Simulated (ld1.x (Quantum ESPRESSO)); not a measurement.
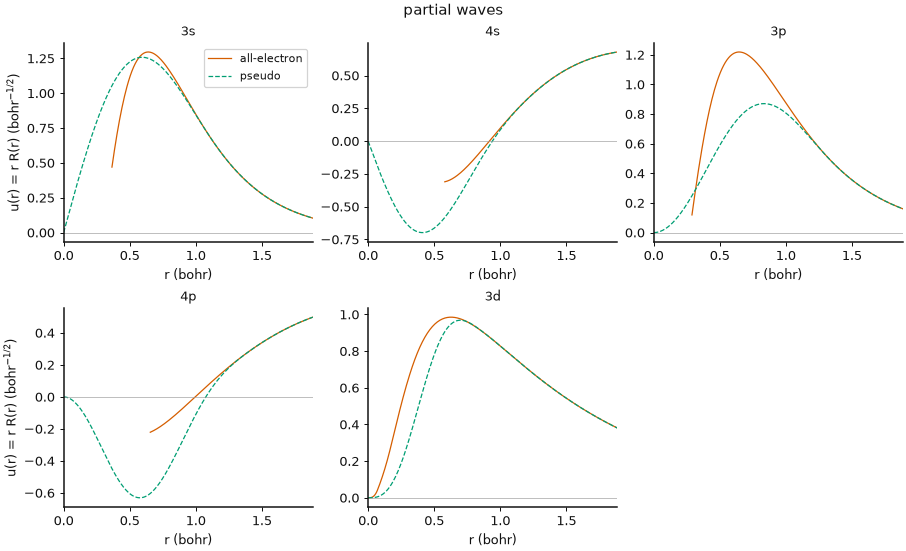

Pseudo-waves (dashed) against the all-electron radial functions (solid). The innermost oscillations of some all-electron curves aren't drawn. Reference configuration 3s2 3p6 3d8 4s1 4p0.

- Matching radii: 3s at 1.30 bohr; 4s at 1.30 bohr; 3p at 1.45 bohr; 4p at 1.45 bohr; 3d at 0.90 bohr. The curves merge smoothly, so the plot gives these only roughly.
- Nodes of the pseudo-waves: 3s has no node; 4s has a node at about 0.9 bohr; 3p has no node; 4p has a node at about 1.1 bohr; 3d has no node. A node in 4s and 4p is allowed, since a lower shell of the same l is also in the valence. The potential isn't sound: its overlap operator has a negative eigenvalue, -1.1. The p channel couldn't be tested for ghost states or cutoffs, since the overlap operator isn't positive definite there.

Pseudopotential generation for Ni

- system: nickel (Ni, Z = 28), core [Ne], reference valence 3s2 3p6 3d8 4s1 4p0 (an ion of charge +1), valence charge 18.
- method: PAW potential, LDA (PZ), scalar-relativistic, made with ld1.x (Quantum ESPRESSO) 7.5

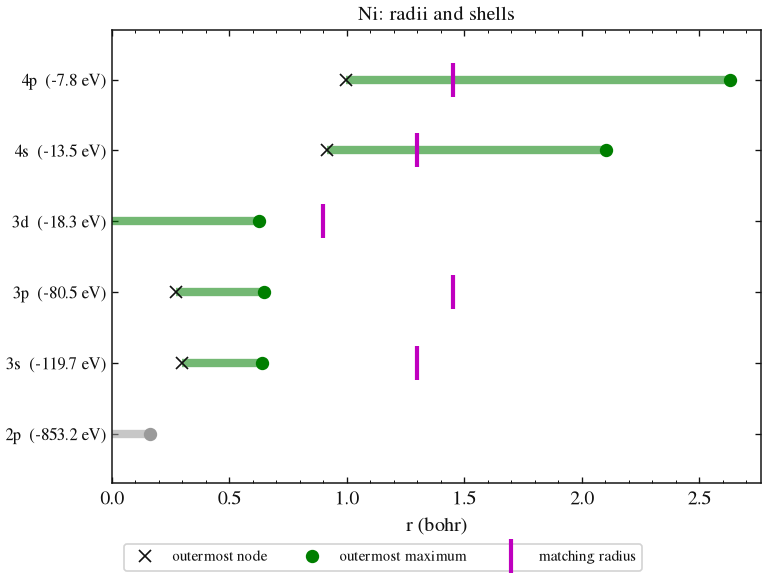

Outer shells of the all-electron reference atom: each bar runs from the outermost node (or the nucleus) to the outermost maximum of u(r); the tick is the radius chosen for the pseudo-wave. Shells without a tick have no pseudo-wave of their own. Levels, nodes and maxima are from ld1.x, scalar-relativistic.

- Radii against the shells: 3s: 1.30 bohr, outside the maximum; 3p: 1.45 bohr, outside the maximum; 3d: 0.90 bohr, outside the maximum; 4s: 1.30 bohr, between node and maximum; 4p: 1.45 bohr, between node and maximum.

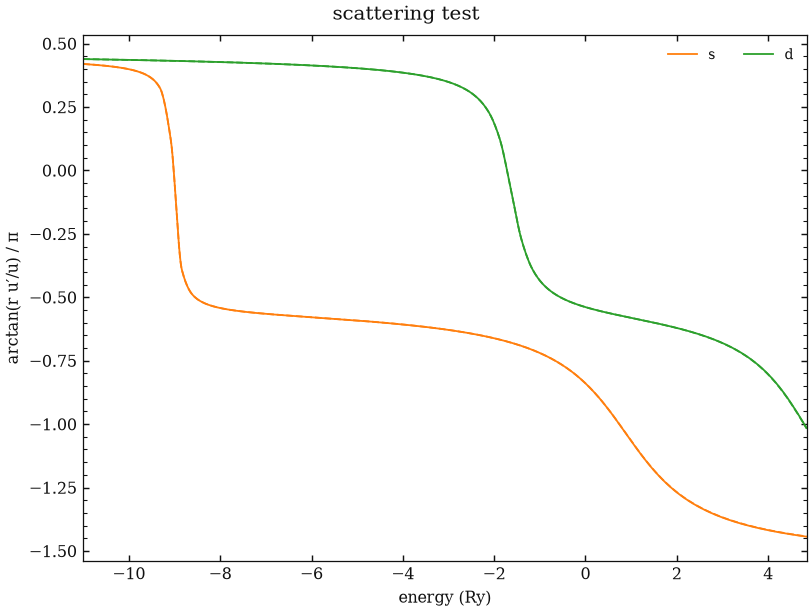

Unwrapped phase arctan(r u′/u) in units of π against energy, all-electron (solid) and pseudo (dashed); the pseudo phase is matched to the all-electron one at the reference energy. Here u = r R(r). Not drawn: p: not judged.

- Poles, where the radial function vanishes at the test radius: s: all-electron at -8.6 Ry, pseudo at -8.6 Ry; d: all-electron at -0.6 Ry, pseudo at -0.6 Ry.
- Range over which the phases agree within 0.05 rad: s: over the whole range drawn; d: over the whole range drawn.

These pictures come from the run below.

Input file:
```
 &input
   title='Ni', zed=28., rel=1, dft='PZ', iswitch=3,
   config='[Ar] 3d8 4s1 4p0',
   nld=3, rlderiv=1.60, eminld=-11.0, emaxld=5.0, deld=0.04
 /
 &inputp
   pseudotype=3, lpaw=.true., tm=.true., lloc=-2, rcloc=0.75,
   nlcc=.true., new_core_ps=.true., rcore=0.46,
   which_augfun='PSQ', rmatch_augfun=0.80,
   file_pseudopw='Ni.UPF', file_wfcaegen='ae.wfc', file_wfcncgen='nc.wfc', file_beta='beta', file_chi='chi', file_wfcusgen='us.wfc'
 /
6
3S  1  0   2.00   0.00  1.20  1.30  0.0
4S  2  0   1.00   0.00  1.20  1.30  0.0
3P  2  1   6.00   0.00  1.30  1.45  0.0
4P  3  1   0.00   0.00  1.30  1.45  0.0
3D  3  2   8.00   0.00  0.80  0.90  0.0
3D  3  2   0.00  -0.30  0.80  0.90  0.0
 &test
   configts(1)='3s2 3p6 3d8 4s1 4p0'
 /
```

Input of the test run:
```
 &input
   title='Ni', zed=28., rel=1, dft='PZ', iswitch=2,
   config='[Ar] 3d8 4s1 4p0'
 /
 &test
   file_pseudo='Ni.UPF', nconf=10,
   configts(1)='3s2 3p6 3d8 4s1 4p0',
   configts(2)='3s2 3p6 3d8 4s2 4p0',
   configts(3)='3s2 3p6 3d8 4s0 4p0',
   configts(4)='3s2 3p6 3d7 4s0 4p0',
   configts(5)='3s2 3p6 3d8 4s1 4p1',
   configts(6)='3s2 3p6 3d9 4s1 4p0',
   configts(7)='3s2 3p6 3d6 4s0 4p0',
   configts(8)='3s2 3p6 3d8.5 4s1.5 4p0',
   configts(9)='3s2 3p6 3d8 4s1 4p0', lsdts(9)=1,
   configts(10)='3s2 3p6 3d8 4s2 4p0', lsdts(10)=1
 /
```

Command:
```bash
ld1.x < Ni.in > Ni.out
```

The program's output:
```
     Program LD1 v.7.5
     --------------------------- All-electron run ----------------------------

     Ni
     scalar relativistic calculation

     atomic number is 28.00
     dft =PZ   lsd =0 sic =0 latt =0  beta=0.20 tr2=1.0E-14
     Exchange-correlation= PZ
                           (   1   1   0   0   0   0   0)
     mesh =1195 r(mesh) =  98.77016 a.u. xmin = -7.00 dx = 0.01250
     1 Ry =  13.60569312 eV, c = 137.03599908

     n l     nl                  e(Ry)          e(Ha)          e(eV)
     1 0     1S 1( 2.00)      -603.0106      -301.5053     -8204.3766
     2 0     2S 1( 2.00)       -72.6816       -36.3408      -988.8837
     2 1     2P 1( 6.00)       -62.7110       -31.3555      -853.2271
     3 0     3S 1( 2.00)        -8.7969        -4.3985      -119.6880
     3 1     3P 1( 6.00)        -5.9135        -2.9567       -80.4571
     3 2     3D 1( 8.00)        -1.3422        -0.6711       -18.2610
     4 0     4S 1( 1.00)        -0.9931        -0.4966       -13.5125
     4 1     4P 1( 0.00)        -0.5732        -0.2866        -7.7993

     final scf error:  7.9E-15 reached in  33 iterations

     Etot =   -3035.406302 Ry,   -1517.703151 Ha,  -41298.806649 eV

     Ekin =    3076.284845 Ry,    1538.142422 Ha,   41854.987555 eV
     Encl =   -7272.874887 Ry,   -3636.437444 Ha,  -98952.503839 eV
     Eh   =    1282.163595 Ry,     641.081798 Ha,   17444.724411 eV
     Exc  =    -120.979855 Ry,     -60.489927 Ha,   -1646.014776 eV

     normalization and overlap integrals

     s(1S/1S) =  1.000000  <r> =   0.0542  <r2> =    0.0039  r(max) =   0.0353
     s(2S/2S) =  1.000000  <r> =   0.2454  <r2> =    0.0711  r(max) =   0.2055
     s(2P/2P) =  1.000000  <r> =   0.2155  <r2> =    0.0570  r(max) =   0.1641
     s(3S/3S) =  1.000000  <r> =   0.7418  <r2> =    0.6363  r(max) =   0.6410
     s(3P/3P) =  1.000000  <r> =   0.7797  <r2> =    0.7188  r(max) =   0.6491
     s(3D/3D) =  1.000000  <r> =   0.9916  <r2> =    1.3096  r(max) =   0.6252
     s(4S/4S) =  1.000000  <r> =   2.5188  <r2> =    7.2755  r(max) =   2.1018
     s(4P/4P) =  1.000000  <r> =   3.2118  <r2> =   11.9345  r(max) =   2.6321

     ------------------------ End of All-electron run ------------------------

     --------------------- Generating PAW atomic setup --------------------

      Generating local potential from pseudized AE potential:
      Matching radius rcloc =   0.7500
      Enforcing V''(0)=0 (lloc=-2)

      Local pseudo, rcloc= 0.754 Estimated cut-off energy=    54.63 Ry

      Computing core charge for nlcc:

       r > 0.46 : true rho core
      Core charge pseudized with two Bessel functions
      Integrated core pseudo-charge :   4.30
      Wfc-us  3S rcutus= 1.307  Estimated cut-off energy=    32.11 Ry
      Wfc-us  4S rcutus= 1.307  Estimated cut-off energy=    66.21 Ry
      Wfc-us  3P rcutus= 1.445  Estimated cut-off energy=    41.07 Ry
      Wfc-us  4P rcutus= 1.445  Estimated cut-off energy=    78.06 Ry
      Wfc-us  3D rcutus= 0.898  Estimated cut-off energy=   140.44 Ry
      Wfc-us  3D rcutus= 0.898  Estimated cut-off energy=   144.33 Ry

     Required augmentation: PSQ   radius:    0.800000

     Q pseudized with Bessel functions
     Expected ecutrho=     617.2517 due to l1=  2   l2=  2

     Estimated PAW energy = -422.915907 Ryd

     The PAW screened D coefficients
     8.37274     6.56200     0.00000     0.00000     0.00000     0.00000
     6.56200     3.40425     0.00000     0.00000     0.00000     0.00000
     0.00000     0.00000    -2.78051     1.33402     0.00000     0.00000
     0.00000     0.00000     1.33402     0.56396     0.00000     0.00000
     0.00000     0.00000     0.00000     0.00000    -2.51006    -1.74022
     0.00000     0.00000     0.00000     0.00000    -1.74022    -1.20232

     The PAW descreened D coefficients (US)
     3.16635    -0.46571     0.00000     0.00000     0.00000     0.00000
    -0.46571    -1.68963     0.00000     0.00000     0.00000     0.00000
     0.00000     0.00000     6.14752    -0.36068     0.00000     0.00000
     0.00000     0.00000    -0.36068    -2.66851     0.00000     0.00000
     0.00000     0.00000     0.00000     0.00000     1.39701     1.10690
     0.00000     0.00000     0.00000     0.00000     1.10690     0.87042

     ------------------- End of pseudopotential generation -------------------

     --------------------------- All-electron run ----------------------------

     Ni
     scalar relativistic calculation

     atomic number is 28.00
     dft = SLA  PZ   NOGX NOGC   lsd =0 sic =0 latt =0  beta=0.20 tr2=1.0E-14
     Exchange-correlation=  SLA  PZ   NOGX NOGC
                           (   1   1   0   0   0   0   0)
     mesh =1195 r(mesh) =  98.77016 a.u. xmin = -7.00 dx = 0.01250
     1 Ry =  13.60569312 eV, c = 137.03599908

     n l     nl                  e(Ry)          e(Ha)          e(eV)
     1 0     1S 1( 2.00)      -603.0106      -301.5053     -8204.3766
     2 0     2S 1( 2.00)       -72.6816       -36.3408      -988.8837
     2 1     2P 1( 6.00)       -62.7110       -31.3555      -853.2271
     3 0     3S 1( 2.00)        -8.7969        -4.3985      -119.6880
     3 1     3P 1( 6.00)        -5.9135        -2.9567       -80.4571
     3 2     3D 1( 8.00)        -1.3422        -0.6711       -18.2610
     4 0     4S 1( 1.00)        -0.9931        -0.4966       -13.5125
     4 1     4P 1( 0.00)        -0.5732        -0.2866        -7.7993

     final scf error:  7.9E-15 reached in  33 iterations

     Etot =   -3035.406302 Ry,   -1517.703151 Ha,  -41298.806649 eV

     Ekin =    3076.284845 Ry,    1538.142422 Ha,   41854.987555 eV
     Encl =   -7272.874887 Ry,   -3636.437444 Ha,  -98952.503839 eV
     Eh   =    1282.163595 Ry,     641.081798 Ha,   17444.724411 eV
     Exc  =    -120.979855 Ry,     -60.489927 Ha,   -1646.014776 eV

     normalization and overlap integrals

     s(1S/1S) =  1.000000  <r> =   0.0542  <r2> =    0.0039  r(max) =   0.0353
     s(2S/2S) =  1.000000  <r> =   0.2454  <r2> =    0.0711  r(max) =   0.2055
     s(2P/2P) =  1.000000  <r> =   0.2155  <r2> =    0.0570  r(max) =   0.1641
     s(3S/3S) =  1.000000  <r> =   0.7418  <r2> =    0.6363  r(max) =   0.6410
     s(3P/3P) =  1.000000  <r> =   0.7797  <r2> =    0.7188  r(max) =   0.6491
     s(3D/3D) =  1.000000  <r> =   0.9916  <r2> =    1.3096  r(max) =   0.6252
     s(4S/4S) =  1.000000  <r> =   2.5188  <r2> =    7.2755  r(max) =   2.1018
     s(4P/4P) =  1.000000  <r> =   3.2118  <r2> =   11.9345  r(max) =   2.6321

     ------------------------ End of All-electron run ------------------------

     Computing logarithmic derivative in   1.60651
     Computing logarithmic derivative in   1.60651
     Computing the partial wave expansion
     R is outside the sphere for l=    0 j= 0.00
     R is outside the sphere for l=    0 j= 0.00
     R is outside the sphere for l=    1 j= 0.00
     R is outside the sphere for l=    1 j= 0.00
     R is outside the sphere for l=    2 j= 0.00
     R is outside the sphere for l=    2 j= 0.00

     ---------------------- Testing the pseudopotential ----------------------

     Ni
     scalar relativistic calculation

     atomic number is 28.00   valence charge is 18.00
     dft = SLA  PZ   NOGX NOGC   lsd =0 sic =0 latt =0  beta=0.20 tr2=1.0E-14
     mesh =1195 r(mesh) =  98.77016 xmin = -7.00 dx = 0.01250

     n l     nl             e AE (Ry)        e PS (Ry)    De AE-PS (Ry)
     1 0     3S   1( 2.00)       -8.79690       -8.79689       -0.00001
     2 1     3P   1( 6.00)       -5.91349       -5.91348       -0.00001
     3 2     3D   1( 8.00)       -1.34216       -1.34215       -0.00001
     2 0     4S   1( 1.00)       -0.99315       -0.99314       -0.00001
     3 1     4P   1( 0.00)       -0.57324       -0.57323       -0.00001

     eps = 5.1E-15  iter =  7

     Etot =   -3035.406302 Ry,   -1517.703151 Ha,  -41298.806649 eV
     Etotps =  -422.915901 Ry,    -211.457951 Ha,   -5754.063968 eV

     Ekin =     380.698676 Ry,     190.349338 Ha,    5179.669364 eV
     Encl =    -967.301853 Ry,    -483.650927 Ha,  -13160.812172 eV
     Ehrt =     284.667090 Ry,     142.333545 Ha,    3873.093075 eV
     Ecxc =    -120.979815 Ry,     -60.489907 Ha,   -1646.014235 eV
     (Ecc =     -16.943725 Ry,      -8.471862 Ha,    -230.531117 eV)

     ---------------------- End of pseudopotential test ----------------------
```

Output of the test run (extracts):
```
     ---------------------- Testing the pseudopotential ----------------------

     Ni
     scalar relativistic calculation

     atomic number is 28.00   valence charge is 18.00
     dft =SLA  PZ   NOGX NOGC   lsd =0 sic =0 latt =0  beta=0.20 tr2=1.0E-14
     mesh =1195 r(mesh) =  98.77016 xmin = -7.00 dx = 0.01250

     n l     nl             e AE (Ry)        e PS (Ry)    De AE-PS (Ry)
     1 0     3S   1( 2.00)       -8.79690       -8.79689       -0.00001
     2 1     3P   1( 6.00)       -5.91349       -5.91348       -0.00001
     3 2     3D   1( 8.00)       -1.34216       -1.34215       -0.00001
     2 0     4S   1( 1.00)       -0.99315       -0.99314       -0.00001
     3 1     4P   1( 0.00)       -0.57324       -0.57323       -0.00001

     eps = 5.1E-15  iter =  7

     Etot =   -3035.406302 Ry,   -1517.703151 Ha,  -41298.806649 eV
     Etotps =  -422.915901 Ry,    -211.457951 Ha,   -5754.063968 eV

     Ekin =     380.698676 Ry,     190.349338 Ha,    5179.669364 eV
     Encl =    -967.301853 Ry,    -483.650927 Ha,  -13160.812172 eV
     Ehrt =     284.667090 Ry,     142.333545 Ha,    3873.093075 eV
     Ecxc =    -120.979815 Ry,     -60.489907 Ha,   -1646.014235 eV
     (Ecc =     -16.943725 Ry,      -8.471862 Ha,    -230.531117 eV)

     ---------------------- End of pseudopotential test ----------------------

     ---------------------- Testing the pseudopotential ----------------------

     Ni
     scalar relativistic calculation

     atomic number is 28.00   valence charge is 18.00
     dft =SLA  PZ   NOGX NOGC   lsd =0 sic =0 latt =0  beta=0.20 tr2=1.0E-14
     mesh =1195 r(mesh) =  98.77016 xmin = -7.00 dx = 0.01250

     n l     nl             e AE (Ry)        e PS (Ry)    De AE-PS (Ry)
     1 0     3S   1( 2.00)       -8.12147       -8.10696       -0.01451  !
     2 1     3P   1( 6.00)       -5.23728       -5.22331       -0.01397  !
     3 2     3D   1( 8.00)       -0.67162       -0.66317       -0.00845  !
     2 0     4S   1( 2.00)       -0.43115       -0.43240        0.00125
     3 1     4P   1( 0.00)       -0.09863       -0.09906        0.00043

     eps = 8.4E-15  iter = 21

     Etot =   -3036.111944 Ry,   -1518.055972 Ha,  -41308.407400 eV
     Etotps =  -423.622325 Ry,    -211.811163 Ha,   -5763.675360 eV
     dEtot_ae =      -0.705642 Ry
     dEtot_ps =      -0.706424 Ry,   Delta E=       0.000782 Ry

     Ekin =     385.464783 Ry,     192.732392 Ha,    5244.515552 eV
     Encl =    -984.155455 Ry,    -492.077728 Ha,  -13390.117110 eV
     Ehrt =     296.576823 Ry,     148.288412 Ha,    4035.133245 eV
     Ecxc =    -121.508477 Ry,     -60.754238 Ha,   -1653.207047 eV
     (Ecc =     -16.943725 Ry,      -8.471862 Ha,    -230.531117 eV)

     ---------------------- End of pseudopotential test ----------------------

     ---------------------- Testing the pseudopotential ----------------------

     Ni
     scalar relativistic calculation

     atomic number is 28.00   valence charge is 18.00
     dft =SLA  PZ   NOGX NOGC   lsd =0 sic =0 latt =0  beta=0.20 tr2=1.0E-14
     mesh =1195 r(mesh) =  98.77016 xmin = -7.00 dx = 0.01250

     n l     nl             e AE (Ry)        e PS (Ry)    De AE-PS (Ry)
     1 0     3S   1( 2.00)       -9.57496       -9.59806        0.02309  !
     2 1     3P   1( 6.00)       -6.69209       -6.71366        0.02156  !
     3 2     3D   1( 8.00)       -2.10990       -2.12487        0.01497  !
     2 0     4S   1( 0.00)       -1.60533       -1.60248       -0.00285
     3 1     4P   1( 0.00)       -1.10670       -1.10456       -0.00214

     eps = 8.6E-15  iter = 22

     Etot =   -3034.108361 Ry,   -1517.054180 Ha,  -41281.147256 eV
     Etotps =  -421.619052 Ry,    -210.809526 Ha,   -5736.419437 eV
     dEtot_ae =       1.297941 Ry
     dEtot_ps =       1.296849 Ry,   Delta E=       0.001092 Ry

     Ekin =     374.162300 Ry,     187.081150 Ha,    5090.737437 eV
     Encl =    -946.955552 Ry,    -473.477776 Ha,  -12883.986635 eV
     Ehrt =     271.569968 Ry,     135.784984 Ha,    3694.897652 eV
     Ecxc =    -120.395769 Ry,     -60.197885 Ha,   -1638.067891 eV
     (Ecc =     -16.943725 Ry,      -8.471862 Ha,    -230.531117 eV)

     ---------------------- End of pseudopotential test ----------------------
```

Results in brief:

- outcome: generated, but the overlap operator is not positive, so unusable
- configuration tests: test run stopped at test 3 of 9 (negative rho)
- lowest eigenvalue of the overlap operator S in a Bessel basis (separate test): -1.1 (p channel); it is negative, so in a basis up to 400 Ry S is not positive definite
- density cutoff estimated by the generator: 617 Ry
- largest excitation error among the tests solved: +15 meV (all-electron minus pseudo) for 3s2 3p6 3d8 4s0 4p0
- range over which the phases arctan(r u′/u) at the test radius agree within 0.05 rad (a looser test near the poles than one of phase shifts): s: over the whole range computed; d: over the whole range computed; p: not judged
- hardware: 1 CPU thread, shared host
- wall time: 1.3 s

Remarks:

The p channel couldn't be tested for ghost states or cutoffs, since the overlap operator isn't positive definite there.
